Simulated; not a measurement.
# How the atoms of Cs₃Bi vibrate

Cs₃Bi in the cubic space group Pm3̄m. The arrows show how the atoms move in three of the vibrations at the zone centre; half a period later all arrows turn round. Modes computed with PBEsol by density-functional perturbation theory on 1 × 1 × 1 wavevectors (a plane-wave cutoff of 420 eV and 6 × 6 × 6 k-points), at the computed lattice constants.

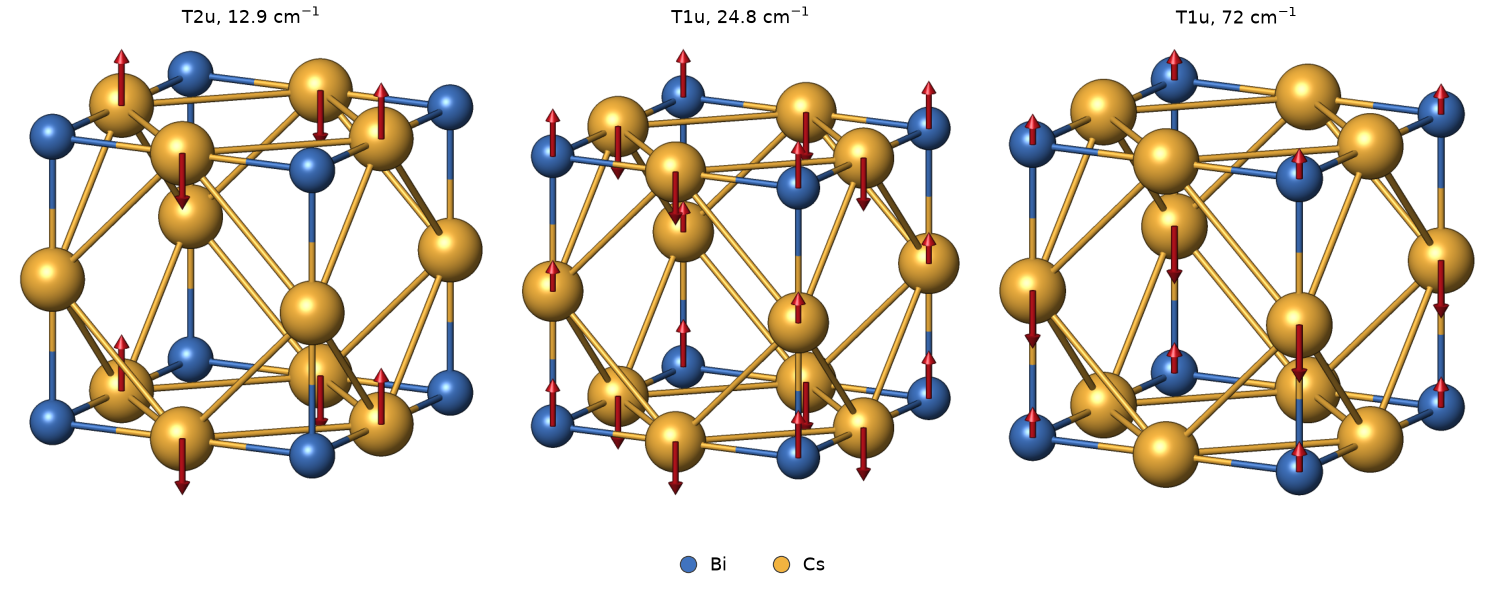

The T2u mode at 12.9 cm⁻¹ is threefold, so the motion can also point elsewhere; in it only Cs atoms move. The T1u mode at 24.8 cm⁻¹ is threefold, so the motion can also point elsewhere; in it Cs has 65 % of the kinetic energy. The T1u mode at 72 cm⁻¹ is threefold, so the motion can also point elsewhere; in it Cs has 69 % of the kinetic energy.

This is a hypothetical crystal: its structure was drawn up for calculations, not measured.

Cost of the run (DFPT phonons, PBEsol, Cs3Bi, 4 atoms, k-mesh 6×6×6, cutoff 420 eV, q-mesh 1×1×1): 1.7 min of wall time on 4 threads of Arm Neoverse V2, shared host.
